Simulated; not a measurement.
Geometry relaxation, with input and output: CH6GeO

CH6GeO, computed with RHF/def2-SVP.

The input holds or restrains some coordinates. It belongs to a series of runs on one base structure; here: pulled along the bonds that form and break, towards end B.

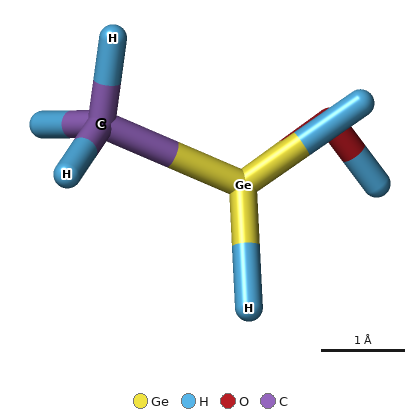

The starting structure (stick view, seen at a tilt). Sticks mark near contacts. Bond lengths as drawn: C–Ge 1.96 Å, C–H 1.11 Å, Ge–H 1.55 to 1.75 Å, Ge–O 1.97 Å and H–O 1.01 Å.

### Input
```yaml
crystal:
  periodic: [false, false, false]
  atoms:
    - { symbol: Ge, position_ang: [0.0, 0.0, 0.0] }
    - { symbol: H, position_ang: [0.9237, 0.0, 1.4863] }
    - { symbol: O, position_ang: [1.9022, 0.0, 0.5126] }
    - { symbol: H, position_ang: [2.2186, -0.9521, 0.3959] }
    - { symbol: C, position_ang: [-0.9232, 1.5994, -0.6527] }
    - { symbol: H, position_ang: [-1.9758, 1.3458, -0.8971] }
    - { symbol: H, position_ang: [-0.9048, 2.384, 0.1322] }
    - { symbol: H, position_ang: [-0.4128, 1.976, -1.5636] }
    - { symbol: H, position_ang: [-0.73, -1.2648, -0.5162] }
basis:
  gaussian: { orbitals: def2-SVP }
hamiltonian:
  xc: hf
relax:
  f_tol: 0.15
  max_steps: 25
  restrain:
    - { distance: [1, 2], at: 1.01, k: 30.0 }
    - { distance: [0, 1], at: 2.75, k: 30.0 }
    - { distance: [0, 2], at: 2.97, k: 30.0 }
```

Launched with:
```bash
dft run input.yaml --threads 1 --pin off --max-ram 2048MiB --backend cpu --events-out ev --progress --plain --runs-dir out
```

### Output
```
The last accepted step is kept in [file] (removed where the run ends without a failure and the disk answers)
Engine: dft, x86_64-unknown-linux-gnu
Functional definition: HF
  exchange = exact_x
  correlation = 0
971 factors; integrals over basis functions are off by at most 3.8e-4 eV
mean field evaluation 1: about -59619.0927 eV, gradient 3.8e1 eV
mean field evaluation 2: about -59619.1314 eV, gradient 3.8e1 eV
mean field evaluation 4: about -59622.4608 eV, gradient 3.8e0 eV
mean field evaluation 8: about -59622.5391 eV, gradient 2.5e-1 eV
mean field -59622.54084888 eV, -2191.0879625867 hartree, gradient 3.0e-5 eV, S^2 0.000000; 0 other end points of the search recorded, 0 dependent functions left out
the calculation of the forces begins
reference -59622.54084888 eV, -2191.0879625867 hartree; 26, 26 occupied and 64, 64 virtual orbitals, 971 factors
relax step   1: F+E_penalty+E_count = -59622.54084888 eV  Δ(F+E_penalty+E_count) = +0.000e0 eV  max|allowed force component| = 4.464e0 eV/Å  E_restraint = 32.05807425 eV  max|allowed force component, restraints' pulls added| = 4.549e1 eV/Å  Δτ_max = 0.0000 Å  (38 SCF iters, accepted)
  distance H 1 - O 2 = 1.3804 Å
  distance Ge 0 - H 1 = 1.7499 Å
  distance Ge 0 - O 2 = 1.9701 Å
these checks for a lower state are left out or cut short: starts, cluster_reference, orbital_swaps, neighbouring_geometries, increment
971 factors; integrals over basis functions are off by at most 3.7e-4 eV
mean field evaluation 16: about -59621.5734 eV, gradient 2.3e-2 eV
mean field -59621.62350046 eV, -2191.0542506540 hartree, gradient 2.2e-5 eV, S^2 0.000000; 0 other end points of the search recorded, 0 dependent functions left out
[... from here on the field's lines of each further geometry are left out, up to the last ...]
relax step   2: F+E_penalty+E_count = -59621.62350046 eV  Δ(F+E_penalty+E_count) = +9.173e-1 eV  max|allowed force component| = 6.685e0 eV/Å  E_restraint = 17.46813715 eV  max|allowed force component, restraints' pulls added| = 3.213e1 eV/Å  Δτ_max = 0.1948 Å  (50 SCF iters, accepted)
relax step   3: F+E_penalty+E_count = -59621.41119897 eV  Δ(F+E_penalty+E_count) = +2.123e-1 eV  max|allowed force component| = 7.185e0 eV/Å  E_restraint = 6.80794597 eV  max|allowed force component, restraints' pulls added| = 2.043e1 eV/Å  Δτ_max = 0.1949 Å  (50 SCF iters, accepted)
relax step   4: F+E_penalty+E_count = -59622.58892966 eV  Δ(F+E_penalty+E_count) = -1.178e0 eV  max|allowed force component| = 6.952e0 eV/Å  E_restraint = 0.99142578 eV  max|allowed force component, restraints' pulls added| = 8.203e0 eV/Å  Δτ_max = 0.1946 Å  (37 SCF iters, accepted)
relax step   5: F+E_penalty+E_count = -59624.03502452 eV  Δ(F+E_penalty+E_count) = -1.446e0 eV  max|allowed force component| = 4.663e0 eV/Å  E_restraint = 0.08299250 eV  max|allowed force component, restraints' pulls added| = 3.419e0 eV/Å  Δτ_max = 0.1947 Å  (35 SCF iters, accepted)
relax step   6: F+E_penalty+E_count = -59624.93241275 eV  Δ(F+E_penalty+E_count) = -8.974e-1 eV  max|allowed force component| = 1.651e0 eV/Å  E_restraint = 0.02580031 eV  max|allowed force component, restraints' pulls added| = 1.930e0 eV/Å  Δτ_max = 0.1947 Å  (35 SCF iters, accepted)
relax step   7: F+E_penalty+E_count = -59625.27356423 eV  Δ(F+E_penalty+E_count) = -3.412e-1 eV  max|allowed force component| = 1.688e0 eV/Å  E_restraint = 0.02415478 eV  max|allowed force component, restraints' pulls added| = 1.587e0 eV/Å  Δτ_max = 0.1975 Å  (34 SCF iters, accepted)
relax step   8: F+E_penalty+E_count = -59625.41928594 eV  Δ(F+E_penalty+E_count) = -1.457e-1 eV  max|allowed force component| = 1.343e0 eV/Å  E_restraint = 0.03157174 eV  max|allowed force component, restraints' pulls added| = 1.264e0 eV/Å  Δτ_max = 0.1950 Å  (34 SCF iters, accepted)
relax step   9: F+E_penalty+E_count = -59625.44165344 eV  Δ(F+E_penalty+E_count) = -2.237e-2 eV  max|allowed force component| = 1.244e0 eV/Å  E_restraint = 0.02777846 eV  max|allowed force component, restraints' pulls added| = 4.759e-1 eV/Å  Δτ_max = 0.1821 Å  (35 SCF iters, accepted)
relax step  10: F+E_penalty+E_count = -59625.48145278 eV  Δ(F+E_penalty+E_count) = -3.980e-2 eV  max|allowed force component| = 9.523e-1 eV/Å  E_restraint = 0.02893842 eV  max|allowed force component, restraints' pulls added| = 2.668e-1 eV/Å  Δτ_max = 0.1999 Å  (33 SCF iters, accepted)
the calculation of the forces begins
reference -59625.49018227 eV, -2191.1963485896 hartree; 26, 26 occupied and 64, 64 virtual orbitals, 971 factors
relax step  11: F+E_penalty+E_count = -59625.49018227 eV  Δ(F+E_penalty+E_count) = -8.729e-3 eV  max|allowed force component| = 9.713e-1 eV/Å  E_restraint = 0.03004978 eV  max|allowed force component, restraints' pulls added| = 1.021e-1 eV/Å  Δτ_max = 0.0679 Å  (34 SCF iters, accepted)
  distance H 1 - O 2 = 0.9682 Å
  distance Ge 0 - H 1 = 2.7589 Å
  distance Ge 0 - O 2 = 2.9567 Å
971 factors; integrals over basis functions are off by at most 8.8e-4 eV
mean field evaluation 96: about -59625.4902 eV, gradient 1.1e-3 eV
```

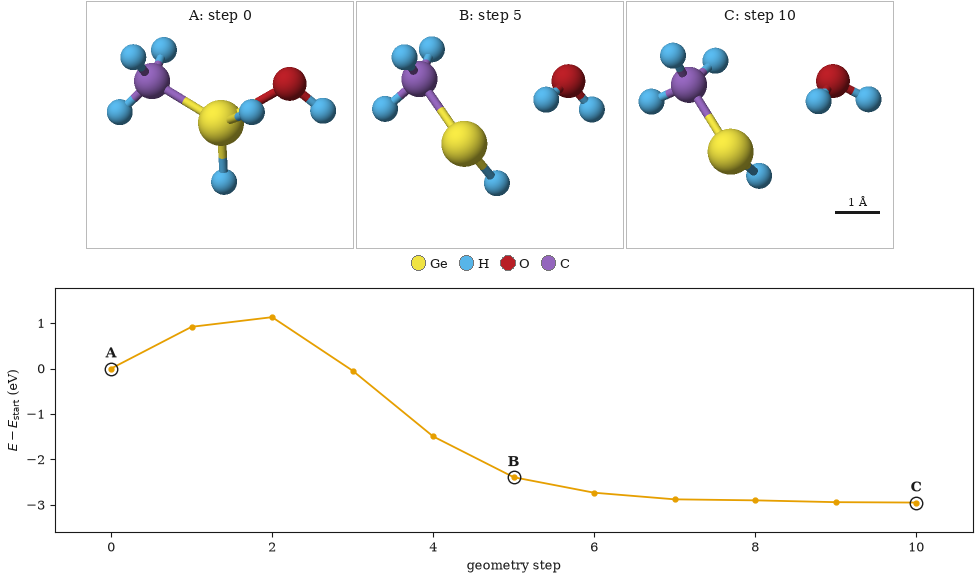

Frames of the restrained relaxation (ball-and-stick view, seen at a tilt) above the curves, on which the letters mark them (the first geometry is step 0 here and step 1 in the log).

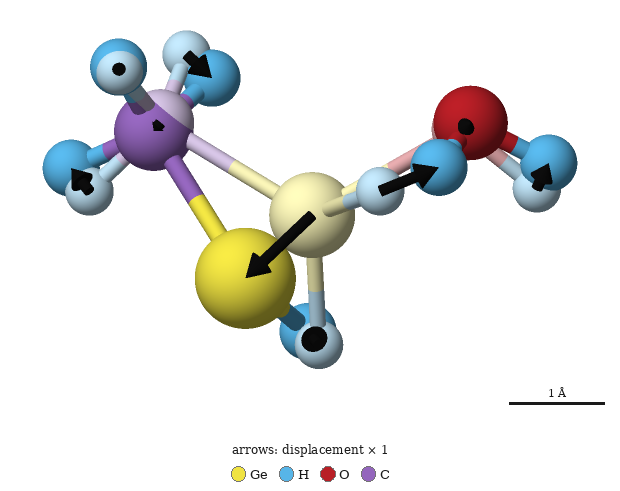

Start (faint) and end (solid) with the displacements as black arrows, at true length (ball-and-stick view, seen at a tilt). The two geometries are laid on each other by the best rigid fit. Ge1 moves most after the best rigid fit: 0.99 Å. Largest moves by element: Ge 0.99 Å, H 0.67 Å, O 0.18 Å, C 0.11 Å. Among the contacts that change: Ge1–H2 1.750 → 2.759 Å, Ge1–O3 1.970 → 2.957 Å, H2–O3 1.380 → 0.968 Å, O3–H4 1.010 → 0.948 Å. New bonds form: H2–O3 (1.38 → 0.97 Å). Bonds break: Ge1–H2 (1.75 → 2.76 Å), Ge1–O3 (1.97 → 2.96 Å). Among the angles that change: C5–Ge1–H9 109.5° → 97.8°, Ge1–C5–H8 109.5° → 112.9°. The energy falls by 2.949 eV in 10 geometry steps. The largest force component goes from 4.5 to 0.97 eV/Å. (Atoms are counted from 1 in the order of the input.)

```
mean field -59625.49018227 eV, -2191.1963485896 hartree, gradient 2.2e-5 eV, S^2 0.000000; 1 other end points of the search recorded, 0 dependent functions left out
the calculation of the forces begins
reference -59625.49018227 eV, -2191.1963485896 hartree; 26, 26 occupied and 64, 64 virtual orbitals, 971 factors
Total energy: -59625.49018227 eV, -2191.1963485896 hartree
Atom 0 at    -0.925782    -0.176843     0.306959 Å, force     0.144020     0.042585     0.002525 eV/Å
Atom 1 at     1.544174    -0.128619     1.535182 Å, force     0.769934     0.213060    -0.882722 eV/Å
Atom 2 at     1.998723     0.022843     0.693853 Å, force    -0.880304    -0.313145     0.971252 eV/Å
Atom 3 at     2.461338    -0.785526     0.518115 Å, force    -0.027251     0.062170    -0.024752 eV/Å
Atom 4 at    -1.017225     1.567685    -0.659027 Å, force    -0.066783    -0.029067     0.035027 eV/Å
Atom 5 at    -2.006994     1.645806    -1.125043 Å, force     0.011281    -0.021801    -0.026626 eV/Å
Atom 6 at    -0.911897     2.402469     0.035137 Å, force     0.013025     0.000295    -0.015742 eV/Å
Atom 7 at    -0.270155     1.655758    -1.448424 Å, force     0.022326    -0.021091    -0.010351 eV/Å
Atom 8 at    -0.774282    -1.115274    -0.959351 Å, force     0.013752     0.066995    -0.048611 eV/Å
Dipole moment:     0.160925    -0.199635     0.112364 e Å
```

### Trajectory as extended XYZ (Å, eV, eV/Å), 11 frames, from step=1 to step=11
```
9
Properties=species:S:1:pos:R:3:forces:R:3 step=1 energy=-59622.54085
Ge    0.0000    0.0000    0.0000   -0.6889   0.0745   4.4641
H     0.9237    0.0000    1.4863   -2.8273  -0.0449  -0.2163
O     1.9022    0.0000    0.5126    2.2104  -2.9175  -3.0577
H     2.2186   -0.9521    0.3959   -0.4060   2.6698   0.3746
C    -0.9232    1.5994   -0.6527    0.6296   0.6782  -0.8528
H    -1.9758    1.3458   -0.8971    0.7016   0.0145   0.1388
H    -0.9048    2.3840    0.1322    0.0547  -0.5732  -0.5751
H    -0.4128    1.9760   -1.5636   -0.5868   0.0955   0.4223
H    -0.7300   -1.2648   -0.5162    0.9128   0.0030  -0.6979
9
Properties=species:S:1:pos:R:3:forces:R:3 step=2 energy=-59621.62350
Ge   -0.1663   -0.0009   -0.1013    1.2829   0.1064   6.6849
H     1.0259   -0.0005    1.5508    0.1076  -0.2454  -3.1009
O     1.9699   -0.0097    0.5707   -1.1499  -1.6057  -0.2644
H     2.2209   -0.9447    0.3976   -0.0886   1.5611   0.6396
C    -0.9282    1.6121   -0.6628   -0.0888   1.5116  -1.6543
H    -1.9731    1.3470   -0.8972    0.3236   0.2923  -0.0624
H    -0.9041    2.3811    0.1296    0.1276  -0.5960  -0.4367
H    -0.4155    1.9780   -1.5634   -0.5805   0.3626   0.0710
H    -0.7316   -1.2742   -0.5265    0.0661  -1.3869  -1.8768
9
Properties=species:S:1:pos:R:3:forces:R:3 step=3 energy=-59621.41120
Ge   -0.3476   -0.0004   -0.1729    1.1292  -0.3237   7.1852
H     1.1690   -0.0053    1.5653    3.4846  -0.5743  -4.7682
O     2.0237   -0.0175    0.6699   -2.7993  -0.7622   2.6688
H     2.2203   -0.9355    0.4060   -0.2950   1.1349   1.0416
C    -0.9352    1.6303   -0.6803   -0.6011   2.4299  -2.1909
H    -1.9733    1.3522   -0.8998   -0.1447   0.6144  -0.2772
H    -0.9026    2.3762    0.1265    0.1719  -0.5659  -0.3403
H    -0.4196    1.9835   -1.5667   -0.5100   0.6586  -0.3991
H    -0.7366   -1.2950   -0.5506   -0.4356  -2.6116  -2.9199
9
Properties=species:S:1:pos:R:3:forces:R:3 step=4 energy=-59622.58893
Ge   -0.5414   -0.0105   -0.1869    0.9211  -0.6866   6.9523
H     1.3604   -0.0205    1.5472    2.4319  -0.6567  -2.9007
O     2.0650   -0.0222    0.7923   -1.5506  -0.8937   1.2704
H     2.2112   -0.9200    0.4289   -0.5095   1.4330   1.3337
C    -0.9475    1.6624   -0.7109   -0.3441   1.9585  -1.8089
H    -1.9810    1.3679   -0.9084   -0.5821   0.9086  -0.4595
H    -0.9003    2.3707    0.1211    0.1192  -0.4017  -0.2974
H    -0.4249    1.9977   -1.5807   -0.2976   0.8531  -0.8796
H    -0.7436   -1.3372   -0.6052   -0.1882  -2.5145  -3.2103
9
Properties=species:S:1:pos:R:3:forces:R:3 step=5 energy=-59624.03502
Ge   -0.6775   -0.0681   -0.0601    0.1864   0.5825   4.6628
H     1.4805   -0.0355    1.5647    0.8763  -0.4597  -1.0139
O     2.1136   -0.0256    0.8289   -0.5825  -0.2619   0.0851
H     2.2051   -0.9056    0.4564   -0.2039   0.6068   0.8143
C    -0.9611    1.7046   -0.7475    0.0303  -1.1071  -0.4321
H    -2.0003    1.4098   -0.9304   -0.5075   1.0164  -0.5080
H    -0.8985    2.3751    0.1063    0.0482  -0.0414  -0.2211
H    -0.4295    2.0241   -1.6145   -0.0544   0.6040  -0.8317
H    -0.7346   -1.3906   -0.7064    0.2073  -0.9397  -2.5555
9
Properties=species:S:1:pos:R:3:forces:R:3 step=6 energy=-59624.93241
Ge   -0.7724   -0.0837    0.1092    0.2251  -0.4765   1.6512
H     1.5489   -0.0463    1.5980    1.0796  -0.2611  -1.1793
O     2.1329   -0.0221    0.8175   -1.1034   0.1743   0.8118
H     2.2118   -0.9036    0.4789   -0.0211  -0.0219   0.3464
C    -0.9568    1.6598   -0.7613   -0.3237  -0.7097   0.3038
H    -2.0238    1.4635   -0.9572   -0.1332   0.6970  -0.3808
H    -0.8945    2.3581    0.0770    0.0112   0.1064  -0.3455
H    -0.4376    2.0155   -1.6375    0.0571  -0.0326  -0.3526
H    -0.7107   -1.3529   -0.8273    0.2084   0.5241  -0.8550
9
Properties=species:S:1:pos:R:3:forces:R:3 step=7 energy=-59625.27356
Ge   -0.7925   -0.0977    0.2199    0.2652  -0.5685  -0.1136
H     1.5926   -0.0938    1.6512    1.3310  -0.0537  -1.6876
O     2.1230   -0.0252    0.8221   -1.4190  -0.0854   1.4290
H     2.2660   -0.9104    0.5124    0.0023   0.0562   0.2516
C    -0.9874    1.6088   -0.7570   -0.6154   0.1153   0.7056
H    -2.0786    1.5274   -0.9457    0.2766   0.3031  -0.2440
H    -0.8762    2.3820    0.0172    0.0140  -0.0111  -0.4217
H    -0.4683    1.9041   -1.6659    0.0553  -0.3081  -0.0672
H    -0.6806   -1.2069   -0.9568    0.0900   0.5522   0.1479
9
Properties=species:S:1:pos:R:3:forces:R:3 step=8 energy=-59625.41929
Ge   -0.8124   -0.1005    0.2445    0.1843  -0.4208  -0.1572
H     1.5870   -0.1591    1.6340    0.9093   0.0564  -1.0054
O     2.0953   -0.0491    0.8140   -0.5111  -1.3434   0.6222
H     2.4398   -0.9319    0.5980   -0.5172   1.2642   0.3883
C    -1.0438    1.5992   -0.7369   -0.4031   0.6187   0.3268
H    -2.1351    1.6032   -0.9457    0.3960   0.0473  -0.1307
H    -0.8766    2.4347   -0.0349    0.0045  -0.2461  -0.3776
H    -0.4972    1.7824   -1.6677   -0.1019  -0.2086   0.1601
H    -0.6590   -1.0906   -1.0080    0.0393   0.2324   0.1736
9
Properties=species:S:1:pos:R:3:forces:R:3 step=9 energy=-59625.44165
Ge   -0.9579   -0.1649    0.2860    0.3600   0.0912  -0.1448
H     1.5017   -0.1982    1.5378    0.7703   0.3226  -0.9297
O     1.9682   -0.0457    0.7011   -0.6240  -0.6793   1.2444
H     2.5548   -0.7963    0.6372   -0.2811   0.3758  -0.1696
C    -1.0460    1.5782   -0.6786   -0.1134  -0.2448  -0.1932
H    -2.0950    1.6910   -0.9696   -0.1484   0.1071   0.0239
H    -0.7804    2.4122   -0.0472   -0.0222   0.3271   0.3414
H    -0.4594    1.6364   -1.5897    0.1724  -0.1335  -0.1182
H    -0.5881   -1.0243   -0.9798   -0.1137  -0.1662  -0.0541
9
Properties=species:S:1:pos:R:3:forces:R:3 step=10 energy=-59625.48145
Ge   -0.9116   -0.1657    0.2871    0.1270   0.0269   0.1689
H     1.5401   -0.1825    1.5556    0.7802   0.3057  -0.8949
O     2.0068    0.0199    0.7306   -0.8257  -0.5457   0.9523
H     2.4841   -0.7757    0.5246   -0.0935   0.1996  -0.0099
C    -1.0220    1.5801   -0.6710   -0.0877  -0.0407  -0.0571
H    -2.0373    1.6553   -1.0821    0.0410  -0.0198  -0.0628
H    -0.8895    2.4224    0.0107    0.0489  -0.0736   0.0061
H    -0.3157    1.6639   -1.4982   -0.0158   0.0055  -0.0021
H    -0.7570   -1.1294   -0.9600    0.0256   0.1422  -0.1005
9
Properties=species:S:1:pos:R:3:forces:R:3 step=11 energy=-59625.49018
Ge   -0.9258   -0.1768    0.3070    0.1440   0.0426   0.0025
H     1.5442   -0.1286    1.5352    0.7699   0.2131  -0.8827
O     1.9987    0.0228    0.6939   -0.8803  -0.3131   0.9713
H     2.4613   -0.7855    0.5181   -0.0273   0.0622  -0.0248
C    -1.0172    1.5677   -0.6590   -0.0668  -0.0291   0.0350
H    -2.0070    1.6458   -1.1250    0.0113  -0.0218  -0.0266
H    -0.9119    2.4025    0.0351    0.0130   0.0003  -0.0157
H    -0.2702    1.6558   -1.4484    0.0223  -0.0211  -0.0104
H    -0.7743   -1.1153   -0.9594    0.0138   0.0670  -0.0486
```

### Results in brief

| quantity | value |
| --- | --- |
| outcome | converged under the restraints of the input |
| total energy | −59625.4902 eV |
| mean-field energy | −59625.4902 eV |
| largest force (length of the vector) at the end, held atoms and coordinates included | 1.348 eV/Å |
| hardware | 1 thread of Intel Xeon (Granite Rapids), 32 GiB of memory available, shared host |
| wall time | 13 s |
| peak memory | 0.18 GiB |
